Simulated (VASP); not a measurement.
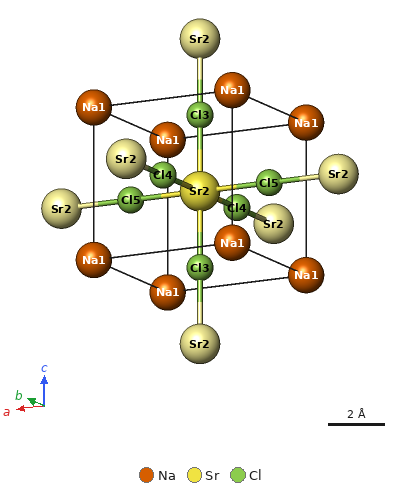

Fig. 1: The structure (ball-and-stick view of the cell of the calculation, seen at an oblique angle; neighbours outside the cell are drawn fainter; atoms are numbered from 1 in the order of the input). An atom can appear more than once, as a periodic image.

**NaSrCl3: single-point calculation**

The run: single-point calculation of NaSrCl3 (Pm-3m, 5 atoms in the cell). Method and program: DFT, plane waves, PAW, settings varied from a PBE run (VASP 6.6.1).

The structure was built on a prototype by a generator; it need not be a known phase. The geometry comes from this level: r2SCAN (a point of a series of strains).

INCAR:
```
SIGMA = 0.020000
EDIFF = 1.00e-07
GGA = PE
PREC = Accurate
IBRION = -1
ISIF = 2
ISMEAR = -1
NBANDS = 27
NSW = 0
LASPH = .TRUE.
LCHARG = .FALSE.
LWAVE = .FALSE.
LREAL = .FALSE.
ENCUT = 300
NELM = 64
```

KPOINTS:
```
KPOINTS created by Atomic Simulation Environment
0
Gamma
4 4 4
0 0 0
```

POSCAR:
```
Na Sr Cl
 1.0000000000000000
     5.6252683342671830   -0.0000000000000000    0.0000000000000000
    -0.0000000000000000    5.6252683342671830    0.0000000000000000
     0.0000000000000000    0.0000000000000000    5.6252683342671830
 Na  Sr  Cl
   1   1   3
Cartesian
 -0.0000000000000000 -0.0000000000000000 -0.0000000000000000
  2.8126341671335910  2.8126341671335910  2.8126341671335910
  2.8126341671335910  2.8126341671335910  0.0000000000000000
  2.8126341671335910 -0.0000000000000000  2.8126341671335910
 -0.0000000000000000  2.8126341671335910  2.8126341671335910
```

Run on 1 CPU thread, shared host.

Command:
```bash
mpirun -np 1 vasp_std
```

OSZICAR:
```
N       E                     dE             d eps       ncg     rms          rms(c)
DAV:   1     0.238537438952E+03    0.23854E+03   -0.13278E+04   596   0.814E+02
DAV:   2     0.648048301891E+01   -0.23206E+03   -0.22129E+03   649   0.240E+02
DAV:   3    -0.188426815250E+02   -0.25323E+02   -0.25200E+02   775   0.812E+01
DAV:   4    -0.196130260514E+02   -0.77034E+00   -0.76834E+00   808   0.142E+01
DAV:   5    -0.196373014492E+02   -0.24275E-01   -0.24269E-01   863   0.161E+00    0.190E+01
DAV:   6    -0.186568385746E+02    0.98046E+00   -0.15719E+00   685   0.510E+00    0.122E+01
DAV:   7    -0.184187199201E+02    0.23812E+00   -0.98594E-01   693   0.414E+00    0.221E+00
DAV:   8    -0.183877926065E+02    0.30927E-01   -0.12404E-01   679   0.163E+00    0.459E-01
DAV:   9    -0.183837997632E+02    0.39928E-02   -0.10056E-02   656   0.527E-01    0.257E-01
DAV:  10    -0.183825352771E+02    0.12645E-02   -0.54701E-03   595   0.393E-01    0.650E-02
DAV:  11    -0.183826004896E+02   -0.65213E-04   -0.60393E-04   848   0.126E-01    0.599E-02
DAV:  12    -0.183826396397E+02   -0.39150E-04   -0.32350E-05   657   0.330E-02    0.151E-02
DAV:  13    -0.183826476569E+02   -0.80172E-05   -0.14549E-05   669   0.183E-02    0.984E-03
DAV:  14    -0.183826481587E+02   -0.50180E-06   -0.14146E-06   855   0.587E-03    0.481E-03
DAV:  15    -0.183826484135E+02   -0.25477E-06   -0.10699E-07   509   0.184E-03    0.601E-04
DAV:  16    -0.183826484451E+02   -0.31571E-07   -0.20358E-08   378   0.807E-04
   1 F= -.18382648E+02 E0= -.18382648E+02  d E =-.174192E-11
```

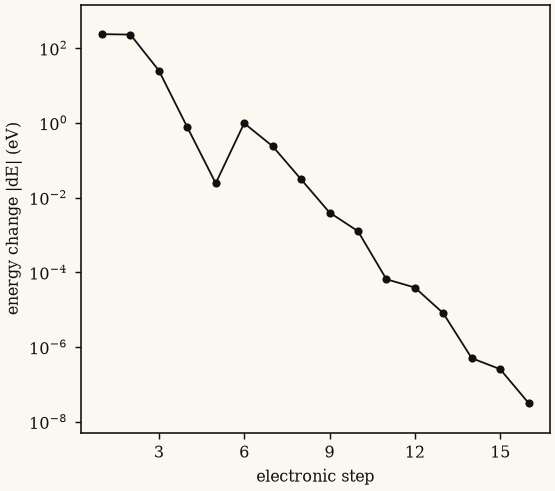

Fig. 2: Convergence of the self-consistent field: energy change |dE| against the electronic step. It takes 16 electronic steps. The density is held fixed in the first few steps, and dE rises again when its update begins.

Parts of OUTCAR:
```
k-points           NKPTS =     10   k-points in BZ     NKDIM =     10   number of bands    NBANDS=     27

   NELECT =      38.0000    total number of electrons

   dimension x,y,z NGX =    32 NGY =   32 NGZ =   32
   dimension x,y,z NGXF=    64 NGYF=   64 NGZF=   64

  energy-cutoff  :      300.00
  volume of cell :      178.00
      direct lattice vectors                 reciprocal lattice vectors
     5.625268334  0.000000000  0.000000000     0.177769297  0.000000000  0.000000000
     0.000000000  5.625268334  0.000000000     0.000000000  0.177769297  0.000000000
     0.000000000  0.000000000  5.625268334     0.000000000  0.000000000  0.177769297

 k-points in reciprocal lattice and weights: KPOINTS created by Atomic Simulation Env
   0.00000000  0.00000000  0.00000000       0.016
   0.25000000  0.00000000  0.00000000       0.094
   0.50000000  0.00000000  0.00000000       0.047
   0.25000000  0.25000000  0.00000000       0.188
   0.50000000  0.25000000  0.00000000       0.188
   0.50000000  0.50000000  0.00000000       0.047
   0.25000000  0.25000000  0.25000000       0.125
   0.50000000  0.25000000  0.25000000       0.188
   0.50000000  0.50000000  0.25000000       0.094
   0.50000000  0.50000000  0.50000000       0.016

 E-fermi :  -1.2091

 k-point     1 :       0.0000    0.0000    0.0000
  band No.  band energies     occupation
      1     -33.8040      2.00000
      2     -25.1703      2.00000
      3     -25.1703      2.00000
      4     -25.1703      2.00000
      5     -15.9392      2.00000
      6     -15.9392      2.00000
      7     -15.9392      2.00000
      8     -14.2992      2.00000
      9     -14.0970      2.00000
     10     -14.0970      2.00000
     11      -2.7960      2.00000
     12      -2.7960      2.00000
     13      -2.7960      2.00000
     14      -2.1275      2.00000
     15      -2.1275      2.00000
     16      -2.1275      2.00000
     17      -1.9350      2.00000
     18      -1.9350      2.00000
     19      -1.9350      2.00000
     20       1.9009      0.00000
     21       4.5044      0.00000
     22       4.5044      0.00000
     23       4.5044      0.00000
     24       6.0820      0.00000
     25       6.0820      0.00000
     26       6.5263      0.00000
     27       6.6386      0.00000

 k-point     2 :       0.2500    0.0000    0.0000
  band No.  band energies     occupation
      1     -33.8037      2.00000
      2     -25.1703      2.00000
      3     -25.1702      2.00000
      4     -25.1702      2.00000
      5     -16.1056      2.00000
      6     -15.9385      2.00000
      7     -15.9385      2.00000
      8     -14.2438      2.00000
      9     -14.0959      2.00000
     10     -13.8814      2.00000
     11      -3.0032      2.00000
     12      -2.7320      2.00000
     13      -2.7320      2.00000
     14      -2.3501      2.00000
     15      -2.2272      2.00000
     16      -2.2272      2.00000
     17      -2.1714      2.00000
     18      -1.9741      2.00000
     19      -1.9741      2.00000
     20       2.3826      0.00000
     21       4.5683      0.00000
     22       4.9358      0.00000
     23       4.9358      0.00000
     24       5.2246      0.00000
     25       6.3317      0.00000
     26       6.6452      0.00000
     27       6.8849      0.00000

 k-point     3 :       0.5000    0.0000    0.0000
  band No.  band energies     occupation
      1     -33.8034      2.00000
      2     -25.1703      2.00000
      3     -25.1702      2.00000
      4     -25.1702      2.00000
      5     -16.2407      2.00000
      6     -15.9377      2.00000
      7     -15.9377      2.00000
      8     -14.2305      2.00000
      9     -14.0949      2.00000
     10     -13.6501      2.00000
     11      -3.3065      2.00000
     12      -2.6102      2.00000
     13      -2.6102      2.00000
     14      -2.5976      2.00000
     15      -2.4053      2.00000
     16      -2.4053      2.00000
     17      -2.2145      2.00000
     18      -1.9883      2.00000
     19      -1.9883      2.00000
     20       3.1656      0.00000
     21       4.1752      0.00000
     22       4.6379      0.00000
     23       5.3999      0.00000
     24       5.3999      0.00000
     25       6.4326      0.00000
     26       6.7217      0.00000
     27       7.3559      0.00000

 k-point     4 :       0.2500    0.2500    0.0000
  band No.  band energies     occupation
      1     -33.8034      2.00000
      2     -25.1703      2.00000
      3     -25.1702      2.00000
      4     -25.1702      2.00000
      5     -16.1066      2.00000
      6     -16.1027      2.00000
      7     -15.9377      2.00000
      8     -14.1804      2.00000
      9     -13.9089      2.00000
     10     -13.8600      2.00000
     11      -3.1025      2.00000
     12      -2.8388      2.00000
     13      -2.6899      2.00000
     14      -2.6716      2.00000
     15      -2.2674      2.00000
     16      -2.2640      2.00000
     17      -2.2355      2.00000
     18      -2.0688      2.00000
     19      -1.9645      2.00000
     20       2.7566      0.00000
     21       4.9582      0.00000
     22       5.0579      0.00000
     23       5.0779      0.00000
     24       5.5914      0.00000
     25       5.7983      0.00000
     26       6.6481      0.00000
     27       6.7548      0.00000

 k-point     5 :       0.5000    0.2500    0.0000
  band No.  band energies     occupation
      1     -33.8032      2.00000
      2     -25.1703      2.00000
      3     -25.1702      2.00000
      4     -25.1702      2.00000
      5     -16.2397      2.00000
      6     -16.1038      2.00000
      7     -15.9371      2.00000
      8     -14.1701      2.00000
      9     -13.8844      2.00000
     10     -13.6492      2.00000
     11      -3.3695      2.00000
     12      -2.9337      2.00000
     13      -2.8476      2.00000
     14      -2.5513      2.00000
     15      -2.3976      2.00000
     16      -2.3914      2.00000
     17      -2.2450      2.00000
     18      -2.1232      2.00000
     19      -1.8942      2.00000
     20       3.3110      0.00000
     21       4.6226      0.00000
     22       5.1179      0.00000
     23       5.4221      0.00000
     24       5.4971      0.00000
     25       6.4677      0.00000
     26       6.5966      0.00000
     27       6.7253      0.00000

 k-point     6 :       0.5000    0.5000    0.0000
  band No.  band energies     occupation
      1     -33.8029      2.00000
      2     -25.1703      2.00000
      3     -25.1703      2.00000
      4     -25.1702      2.00000
      5     -16.2387      2.00000
      6     -16.2387      2.00000
      7     -15.9364      2.00000
      8     -14.1613      2.00000
      9     -13.6482      2.00000
     10     -13.6482      2.00000
     11      -3.5462      2.00000
     12      -3.1255      2.00000
     13      -3.0392      2.00000
     14      -2.3899      2.00000
     15      -2.3899      2.00000
     16      -2.3788      2.00000
     17      -2.3788      2.00000
     18      -2.3564      2.00000
     19      -1.7207      2.00000
     20       3.4947      0.00000
     21       5.2193      0.00000
     22       5.2193      0.00000
     23       5.7477      0.00000
     24       5.7477      0.00000
     25       5.9798      0.00000
     26       6.2237      0.00000
     27       6.9969      0.00000

 k-point     7 :       0.2500    0.2500    0.2500
  band No.  band energies     occupation
      1     -33.8032      2.00000
      2     -25.1702      2.00000
      3     -25.1702      2.00000
      4     -25.1702      2.00000
      5     -16.1076      2.00000
      6     -16.1019      2.00000
      7     -16.1019      2.00000
      8     -13.9594      2.00000
      9     -13.8591      2.00000
     10     -13.8591      2.00000
     11      -3.1949      2.00000
     12      -2.8356      2.00000
     13      -2.8356      2.00000
     14      -2.7368      2.00000
     15      -2.6003      2.00000
     16      -2.6003      2.00000
     17      -1.9936      2.00000
     18      -1.9936      2.00000
     19      -1.9302      2.00000
     20       2.9920      0.00000
     21       4.7929      0.00000
     22       5.4773      0.00000
     23       5.4773      0.00000
     24       5.9188      0.00000
     25       5.9188      0.00000
     26       6.0165      0.00000
     27       7.6533      0.00000

 k-point     8 :       0.5000    0.2500    0.2500
  band No.  band energies     occupation
      1     -33.8029      2.00000
      2     -25.1703      2.00000
      3     -25.1703      2.00000
      4     -25.1702      2.00000
      5     -16.2387      2.00000
      6     -16.1048      2.00000
      7     -16.1011      2.00000
      8     -13.9253      2.00000
      9     -13.8583      2.00000
     10     -13.6483      2.00000
     11      -3.4426      2.00000
     12      -2.9488      2.00000
     13      -2.8994      2.00000
     14      -2.8450      2.00000
     15      -2.7423      2.00000
     16      -2.6318      2.00000
     17      -1.9713      2.00000
     18      -1.9509      2.00000
     19      -1.8600      2.00000
     20       3.2542      0.00000
     21       4.9274      0.00000
     22       5.2899      0.00000
     23       5.6023      0.00000
     24       5.9089      0.00000
     25       6.3671      0.00000
     26       6.8684      0.00000
     27       7.1038      0.00000

 k-point     9 :       0.5000    0.5000    0.2500
  band No.  band energies     occupation
      1     -33.8026      2.00000
      2     -25.1703      2.00000
      3     -25.1703      2.00000
      4     -25.1703      2.00000
      5     -16.2378      2.00000
      6     -16.2378      2.00000
      7     -16.1021      2.00000
      8     -13.8911      2.00000
      9     -13.6474      2.00000
     10     -13.6474      2.00000
     11      -3.6203      2.00000
     12      -3.1000      2.00000
     13      -3.0368      2.00000
     14      -2.8736      2.00000
     15      -2.8736      2.00000
     16      -2.7577      2.00000
     17      -1.9038      2.00000
     18      -1.9038      2.00000
     19      -1.7183      2.00000
     20       3.1708      0.00000
     21       5.5141      0.00000
     22       5.5141      0.00000
     23       6.1297      0.00000
     24       6.1297      0.00000
     25       6.1837      0.00000
     26       6.5592      0.00000
     27       7.0925      0.00000

 k-point    10 :       0.5000    0.5000    0.5000
  band No.  band energies     occupation
      1     -33.8024      2.00000
      2     -25.1703      2.00000
      3     -25.1703      2.00000
      4     -25.1703      2.00000
      5     -16.2370      2.00000
      6     -16.2370      2.00000
      7     -16.2370      2.00000
      8     -13.6466      2.00000
      9     -13.6466      2.00000
     10     -13.6466      2.00000
     11      -3.7746      2.00000
     12      -3.0740      2.00000
     13      -3.0740      2.00000
     14      -3.0740      2.00000
     15      -3.0344      2.00000
     16      -3.0344      2.00000
     17      -1.7161      2.00000
     18      -1.7161      2.00000
     19      -1.7161      2.00000
     20       2.9066      0.00000
     21       6.3061      0.00000
     22       6.3061      0.00000
     23       6.3061      0.00000
     24       6.4077      0.00000
     25       6.4077      0.00000
     26       6.4077      0.00000
     27       7.2008      0.00000

  Total        0.2411991      0.2411991      0.2411991     -0.0000000      0.0000000      0.0000000
  in kB        2.1709836      2.1709836      2.1709836     -0.0000000      0.0000000      0.0000000
  external PRESSURE =       2.1709836 kB  Pullay stress =       0.0000000 kB

 POSITION                                       TOTAL-FORCE (eV/Angst)
 -----------------------------------------------------------------------------------
      0.00000      0.00000      0.00000         0.000000      0.000000      0.000000
      2.81263      2.81263      2.81263         0.000000      0.000000      0.000000
      2.81263      2.81263      0.00000         0.000000      0.000000      0.000000
      2.81263      0.00000      2.81263         0.000000      0.000000      0.000000
      0.00000      2.81263      2.81263         0.000000      0.000000      0.000000
 -----------------------------------------------------------------------------------
    total drift:                                0.000000     -0.000000     -0.000000

  FREE ENERGIE OF THE ION-ELECTRON SYSTEM (eV)
  ---------------------------------------------------
  free  energy   TOTEN  =       -18.3826484451 eV

  energy  without entropy=      -18.3826484451  energy(sigma->0) =      -18.38264845
```

Summary:

- outcome: converged
- space group (tolerance 0.01 Å): Pm-3m (221)
- electrons treated: 38
- free energy: −18.3826 eV
- Fermi energy: −1.209 eV
- band gap: 3.62 eV
- pressure: 0.22 GPa
- largest force (length of the vector): under 0.001 eV/Å
- wall time: 16 s
- peak memory: 0.18 GiB

Remarks:

Settings chosen away from the usual ones: ENCUT = 300; NELM = 64. These settings are looser than, or depart from, a standard set-up, so the numbers are not reference values for this system.

Hardware used: one MPI rank of Intel Xeon Platinum 8488C. The machine was shared with other jobs.
